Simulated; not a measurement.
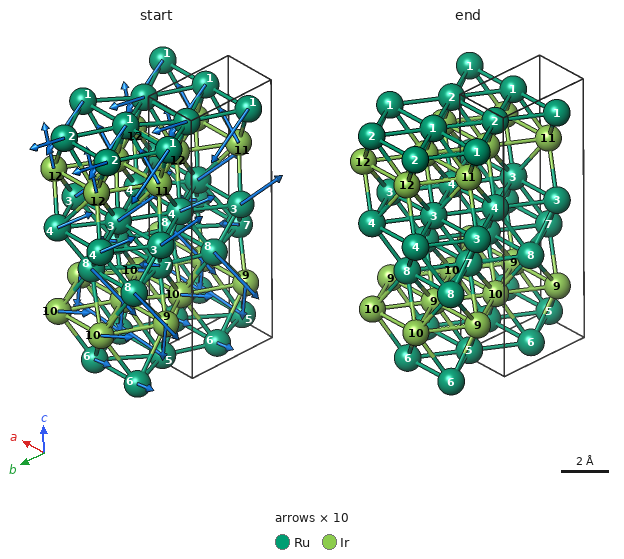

The structure of solid IrRu$_{2}$ (a generated structure, set up in P1) (coarse preliminary run) before (left) and after (right) a relaxation, at one scale. The blue arrows give the displacements (the part carried along by the change of the cell is left out), 10 times their true length.

Style: ball-and-stick. Shown: the cell of the calculation, repeated 2 × 2 × 1 with one cell outlined, from a free direction.

Theory: DFT PBE, scalar-relativistic, plane waves, PAW. Set-up: plane-wave cutoff 420 eV; k-point mesh 8 × 6 × 2; occupations gaussian; smearing width 0.2 eV; no spin polarisation; cell and atoms relaxed; force threshold 0.025 eV/Å; at most 60 steps.

What changed between the two?

Answer. The run was cut off at its time limit before the relaxation converged, so the last structure is only a point on the way. The energy falls by 249 meV per atom in 2 geometry steps. The largest force component goes from 4.4 to 0.18 eV/Å. The pressure goes from 2.22 to −3.50 GPa. The atom that moves furthest relative to the cell is Ru1 (0.29 Å roughly along [0 3 −1]). By element the largest moves are Ru 0.29 Å, Ir 0.21 Å. The drawn cell changes as follows: a 2.752 → 2.739 Å (−0.5 %), b 4.837 → 4.749 Å (−1.8 %), c 12.981 → 13.067 Å (+0.7 %), α 90.3° → 90.0°, β 89.7° → 90.0°, γ 92.2° → 90.0°; the volume changes by −1.6 %. Some distances before and after: Ru1–Ir12 3.180 → 2.717 Å, Ru1–Ru5 2.284 → 2.649 Å, Ru5–Ir9 3.049 → 2.713 Å, Ru3–Ru8 2.374 → 2.651 Å. The space group (tolerance 0.01 Å) goes from P1 (No. 1) to P6_3/mmc (No. 194). The run took 9.3 min on 1 thread of AMD EPYC (Zen 3), with other jobs on the host, peak memory 0.97 GiB.
